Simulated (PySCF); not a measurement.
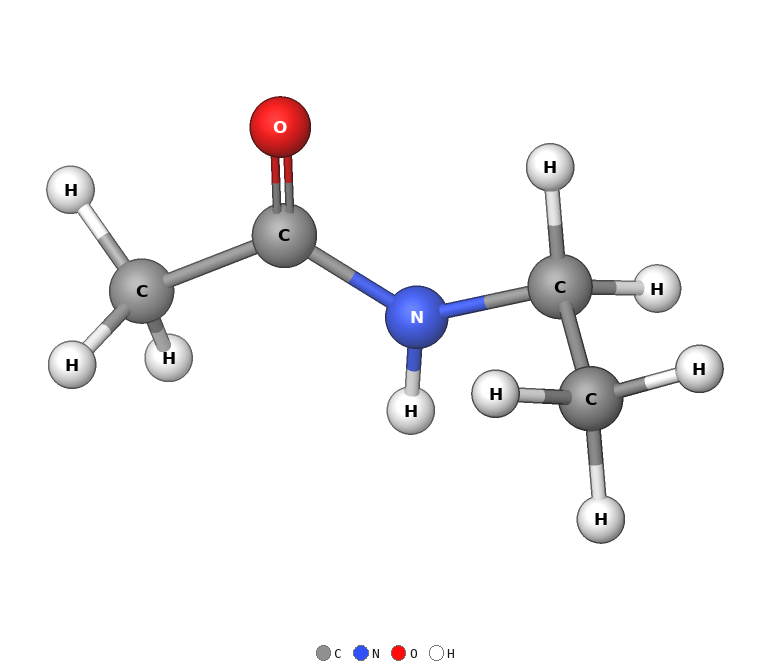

Rendered structure (ball-and-stick style). Double and triple bonds are drawn as two and three sticks.

What is the molecular formula?

C₄H₉NO, 15 atoms: 4 carbon, 9 hydrogen, 1 nitrogen and 1 oxygen.

Does it have rings?

It has no ring.

What is the point group of this geometry?

C1.

Name functional groups in it.

Among them: amide.

Count the bonded pairs by element.

8 C–H, 2 C–C, 2 C–N, 1 C–O, 1 N–H.

The parts below concern this one geometry. Atoms keep their numbers from picture to picture. The computed structure is the end point of a PBE0-D3(BJ)/def2-SVP optimisation. No frequency run is at hand to confirm it as a minimum.

Geometry

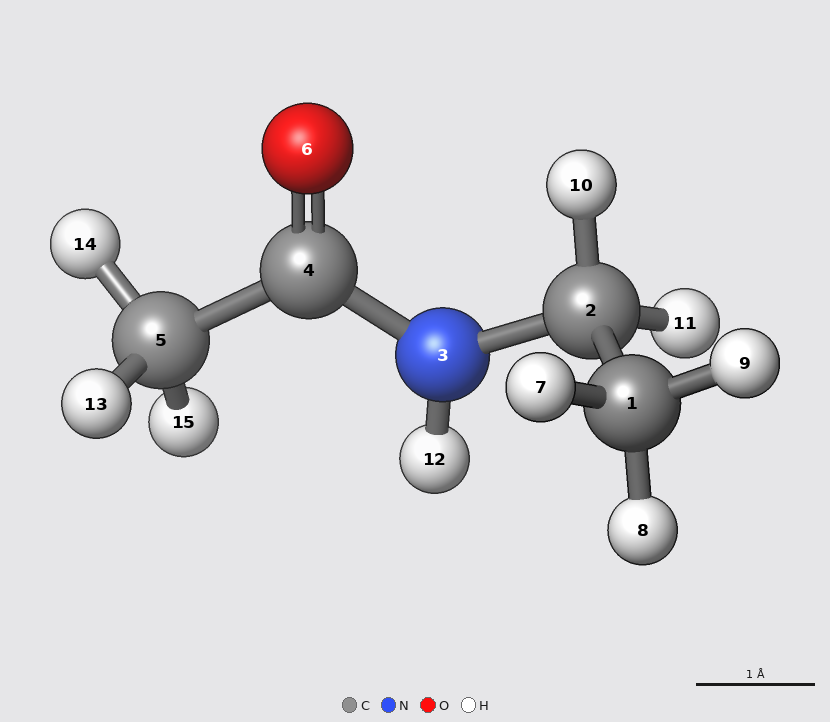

No frequency run is at hand to confirm it as a minimum.

Describe the coordination of atom 3.

N3 has 3 neighbours (C2 at 1.44, C4 at 1.36, H12 at 1.01 Å); the arrangement is trigonal planar.

What is the geometry at C5?

C5 has 4 neighbours (C4 at 1.51, H13 at 1.10, H14 at 1.10, H15 at 1.10 Å); the arrangement is tetrahedral.

How are the neighbours of atom 4 arranged?

C4 has 3 neighbours (N3 at 1.36, C5 at 1.51, O6 at 1.22 Å); the arrangement is trigonal planar.

Describe the coordination of atom 1.

C1 has 4 neighbours (C2 at 1.52, H7 at 1.10, H8 at 1.10, H9 at 1.10 Å); the arrangement is tetrahedral.

What is the dihedral angle C2–N3–C4–O6?

4° in size, that is syn (eclipsed).

Electronic properties

No frequency run is at hand to confirm it as a minimum. Properties computed with B3LYP/pcJ-1, gas phase (PySCF 2.14.0).

What does the calculation give?

- dipole moment: 3.70 D
- HOMO energy (Kohn–Sham orbital): −6.91 eV
- LUMO energy (Kohn–Sham orbital): 0.60 eV
- HOMO–LUMO gap: 7.50 eV

Spin–spin coupling

No frequency run is at hand to confirm it as a minimum. Properties computed with B3LYP/pcJ-1 indirect spin-spin coupling, non-relativistic, gas phase (PySCF 2.14.0). Isotopes: 13C, 1H, 15N, 17O.

Give the spin–spin coupling constants of these pairs, with the number of bonds between them: C2/N3, N3/C4, N3/H12, N3/C5, N3/H11, N3/H10, N3/O6, N3/H7, N3/H8, N3/H9, N3/H15, N3/H14.

```tsv
pair	bonds apart	J (Hz)
C2, N3	1	−12.7
N3, C4	1	−15.5
N3, H12	1	−93.5
N3, C5	2	−11.1
N3, H11	2	−0.7
N3, H10	2	1.2
N3, O6	2	−0.6
N3, H7	3	−1.1
N3, H8	3	−1.2
N3, H9	3	−6.4
N3, H15	3	−0.6
N3, H14	3	−2.4
```

NMR shielding

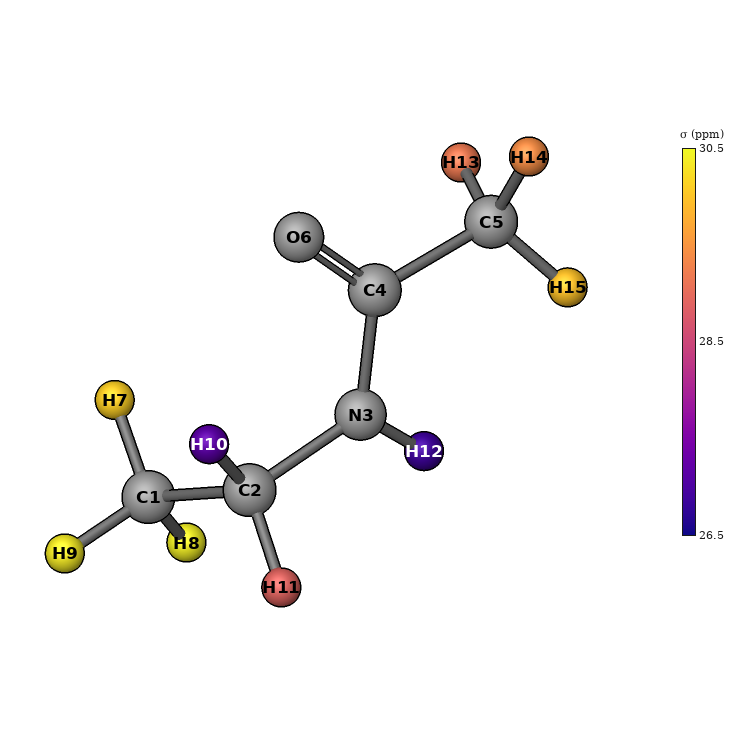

Atoms are coloured by their isotropic NMR shieldings (H only, the others grey). No frequency run is at hand to confirm it as a minimum. Method: GIAO PBE0/pcSseg-1 NMR shielding, non-relativistic, gas phase (PySCF 2.14.0).

Give the isotropic NMR shieldings of the H atoms atom by atom.

| atom | σ (ppm) |
| --- | --- |
| H7 | 30.10 |
| H8 | 30.42 |
| H9 | 30.36 |
| H10 | 27.14 |
| H11 | 28.91 |
| H12 | 26.88 |
| H13 | 29.19 |
| H14 | 29.41 |
| H15 | 29.98 |

Wall-clock times with 15 atoms in the input: PBE0/pcSseg-1 NMR shielding, 15 s; B3LYP/pcJ-1 indirect spin-spin coupling, 27 s; PBE0-D3(BJ)/def2-SVP geometry optimisation, 51 s. They ran on one thread (processor not recorded). The times give a sense of scale, and aren't a controlled comparison.
